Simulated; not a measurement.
The curium ion Cm⁺; electrons: [Rn] 5f7 7s2 (high spin). All runs are scalar-relativistic, spin-polarised and spherical, computed with the in-house radial solver. Wanted, and plotted below: the mean radius (bohr) of the 7s down orbital by 6 methods.

The most compact is LDA (Perdew-Zunger) (3.504) and the most diffuse MS2 meta-GGA (3.572), a spread of 1.9 %. In order (bohr): LDA (Perdew-Zunger) (3.504), LDA (Perdew-Wang) (3.508), PBEsol (3.526), PW91 (3.536), revPBE (3.550), MS2 meta-GGA (3.572).

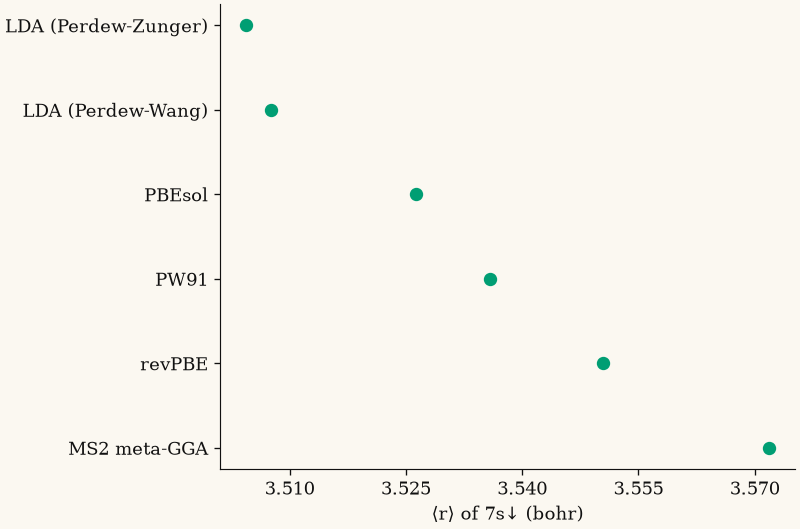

Run times: 6 timed runs behind this needed 0.33 to 0.41 s of wall time each (median 0.35 s), on one thread (processor not recorded).
